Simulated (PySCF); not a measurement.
Geometry relaxation of AlF4 (charge −1)

AlF4, charge −1, SMILES [F][Al-]([F])([F])[F], computed with B3LYP/pcSseg-1 tight geometry optimisation and Hessian, gas phase (PySCF 2.14.0).

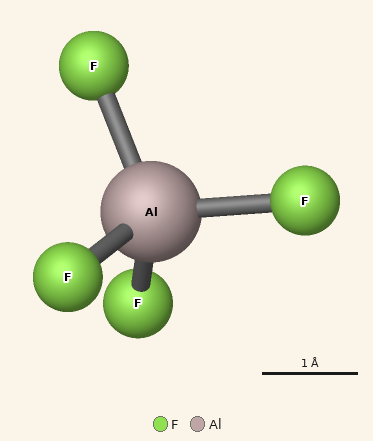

*The structure as given in the input (ball-and-stick view, seen at a tilt). Sticks mark near contacts.*

Bond lengths as drawn: Al–F 1.68 Å.

## Input
```
{"job": {"xc": "B3LYP", "basis": "pcSseg-1", "grid": 2, "temperatures": [250, 400], "kind": "geom"}, "charge": -1, "multiplicity": 1}
F      1.276638    -0.963085     0.525066
Al     0.006936     0.002309    -0.013780
F      0.613893     1.473920    -0.561836
F     -1.067088     0.275292     1.253584
F     -0.795891    -0.777026    -1.271776
```

The first line tells a small driver script what to run in PySCF; the rest is the geometry in Å.

Machine: 1 CPU thread, shared host.

Command:
```bash
OMP_NUM_THREADS=1 python <driver script> task.json out
```

## Output
```
step   0  E = -17475.0475649 eV  max force = 0.44333
step   1  E = -17475.0652709 eV  max force = 0.11658
step   2  E = -17475.0667653 eV  max force = 0.00946
step   3  E = -17475.0667699 eV  max force = 0.00535
step   4  E = -17475.0667712 eV  max force = 0.00568
step   5  E = -17475.0667712 eV  max force = 0.00568
step   6  E = -17475.0667712 eV  max force = 0.00533
harmonic wavenumbers (cm-1): 200.9 204.5 305.0 309.3 312.3 609.0 792.3 794.8 797.3
```

## Trajectory as extended XYZ (Å, eV, eV/Å), 7 frames, from step=0 to step=6
```
5
Properties=species:S:1:pos:R:3:forces:R:3 step=0 energy=-17475.04756
F     1.2766   -0.9631    0.5251    0.3983  -0.2941   0.1568
Al    0.0069    0.0023   -0.0138    0.0001   0.0072   0.0128
F     0.6139    1.4739   -0.5618    0.1831   0.4433  -0.1784
F    -1.0671    0.2753    1.2536   -0.3402   0.0848   0.3860
F    -0.7959   -0.7770   -1.2718   -0.2414  -0.2411  -0.3771
5
Properties=species:S:1:pos:R:3:forces:R:3 step=1 energy=-17475.06527
F     1.2974   -0.9766    0.5297   -0.1043   0.0852  -0.0353
Al    0.0070    0.0028   -0.0118   -0.0021  -0.0061  -0.0101
F     0.6246    1.4939   -0.5699   -0.0544  -0.1166   0.0434
F    -1.0868    0.2792    1.2706    0.0959  -0.0204  -0.1003
F    -0.8077   -0.7880   -1.2873    0.0649   0.0578   0.1023
5
Properties=species:S:1:pos:R:3:forces:R:3 step=2 energy=-17475.06677
F     1.2922   -0.9738    0.5299   -0.0018   0.0080  -0.0026
Al    0.0069    0.0024   -0.0128    0.0005   0.0016   0.0019
F     0.6216    1.4899   -0.5684   -0.0053  -0.0070  -0.0027
F    -1.0812    0.2784    1.2677    0.0031  -0.0001  -0.0061
F    -0.8050   -0.7854   -1.2852    0.0035  -0.0026   0.0095
5
Properties=species:S:1:pos:R:3:forces:R:3 step=3 energy=-17475.06677
F     1.2926   -0.9734    0.5290    0.0024   0.0039   0.0030
Al    0.0069    0.0026   -0.0125   -0.0002  -0.0010  -0.0005
F     0.6222    1.4895   -0.5679   -0.0044   0.0008  -0.0053
F    -1.0820    0.2783    1.2669    0.0015   0.0015   0.0015
F    -0.8052   -0.7856   -1.2842    0.0007  -0.0051   0.0013
5
Properties=species:S:1:pos:R:3:forces:R:3 step=4 energy=-17475.06677
F     1.2923   -0.9736    0.5294    0.0029   0.0042   0.0017
Al    0.0069    0.0025   -0.0126    0.0000   0.0000  -0.0005
F     0.6218    1.4896   -0.5682   -0.0034   0.0001  -0.0046
F    -1.0815    0.2783    1.2672    0.0003   0.0013   0.0005
F    -0.8050   -0.7854   -1.2846    0.0001  -0.0057   0.0029
5
Properties=species:S:1:pos:R:3:forces:R:3 step=5 energy=-17475.06677
F     1.2923   -0.9736    0.5294    0.0029   0.0042   0.0017
Al    0.0069    0.0025   -0.0126    0.0000   0.0000  -0.0005
F     0.6218    1.4896   -0.5682   -0.0034   0.0001  -0.0046
F    -1.0815    0.2783    1.2672    0.0003   0.0013   0.0005
F    -0.8050   -0.7854   -1.2846    0.0001  -0.0057   0.0029
5
Properties=species:S:1:pos:R:3:forces:R:3 step=6 energy=-17475.06677
F     1.2924   -0.9736    0.5294    0.0026   0.0043   0.0016
Al    0.0069    0.0025   -0.0126    0.0000   0.0000   0.0000
F     0.6218    1.4896   -0.5681   -0.0037  -0.0002  -0.0048
F    -1.0816    0.2783    1.2672    0.0006   0.0013   0.0002
F    -0.8050   -0.7855   -1.2845    0.0005  -0.0053   0.0030
```

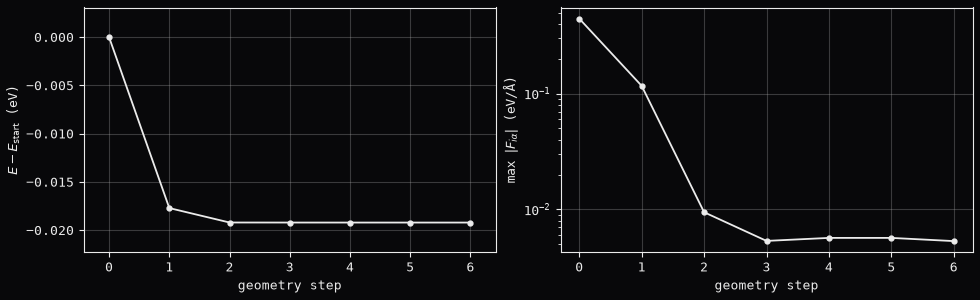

*Progress of the relaxation, step by step (steps are counted from 0).*

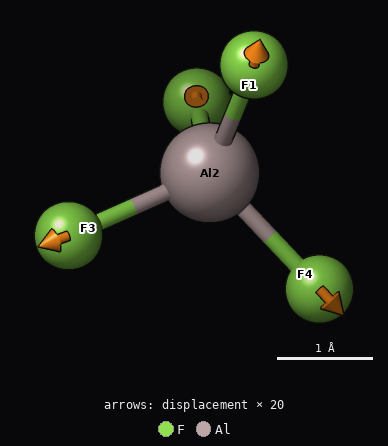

*The starting structure with the displacements as orange arrows, magnified 20 times (ball-and-stick view, seen at a tilt). The two geometries are laid on each other by the best rigid fit.*

The atom that moves furthest after the best rigid fit is F4 (0.020 Å). By element the largest moves are F 0.020 Å, Al 0.001 Å. Among the contacts that change: Al2–F3 1.684 → 1.702 Å. Over 6 geometry steps the energy falls by 0.019 eV. Largest force component: 0.44 eV/Å at the start, 0.0053 eV/Å at the end. (Atoms are counted from 1 in the order of the input.)

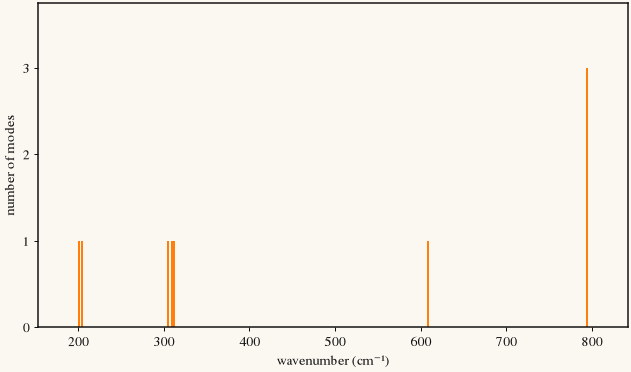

*Harmonic vibrational wavenumbers from the force constants; neighbouring modes closer than 3 cm⁻¹ are counted in one stick.*

9 modes from 201 to 797 cm⁻¹, none imaginary.

## Key numbers

- outcome: converged
- wavenumbers, lowest and highest: 201 and 797 cm⁻¹
- wall time: 2 min
- peak memory: 0.47 GiB

Hardware used: one thread of Intel Xeon Platinum 8488C. The machine was shared with other jobs.
